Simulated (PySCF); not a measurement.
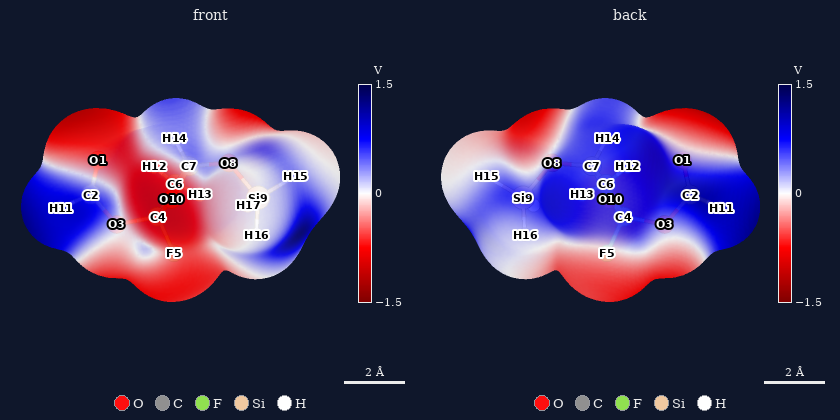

Figure 1: C4H7FO4Si. The electrostatic potential painted on the density surface at 0.001 e/bohr³, seen from the front and from behind; red is negative and blue positive.

Geometry: GFN2-xTB.

These are results of PBE0/pcSseg-1, SCF density, gas phase, non-relativistic in PySCF 2.14.0, not measurements.

The calculation's input:

```
{"job": {"kind": "nmr", "xc": "PBE0", "basis": "pcSseg-1"}, "charge": 0, "multiplicity": 1}
O     -2.533349     1.457214     0.180305
C     -2.907046     0.366122     0.472743
O     -2.201124    -0.766382     0.438647
C     -0.837222    -0.726189     0.120497
F     -0.458234    -2.029165     0.217290
C     -0.372776    -0.039802    -1.160562
C      0.434805     0.846399    -0.185299
O      1.773359     0.799574    -0.303174
Si     2.763780    -0.259923     0.479134
O     -0.080776     0.092152     0.937830
H     -3.922789     0.111146     0.811906
H     -1.141234     0.457364    -1.741702
H      0.251763    -0.678215    -1.778764
H      0.094815     1.886414    -0.120523
H      3.995810     0.179700    -0.158523
H      2.422614    -1.646950     0.159357
H      2.710605    -0.037430     1.919851
```

Command:

```sh
OMP_NUM_THREADS=1 python probes_run.py task.json out
```

Which sites attract a positive test charge, and which a negative one?

Answer. A positive charge is drawn to the negative regions and a negative charge to the positive ones. The most negative region (about −1.1 V, or −25 kcal/mol for a unit charge) lies over O1, the most positive (about +1.2 V, or +28 kcal/mol for a unit charge) over Si9 and H11. O1 is a likely acceptor of a hydrogen bond.

The PBE0/pcSseg-1 NMR shielding run behind this (17 atoms in its input) took 59 s of wall time on one thread of Arm Neoverse V1, with a peak memory of 0.94 GiB. The host was shared with other jobs.
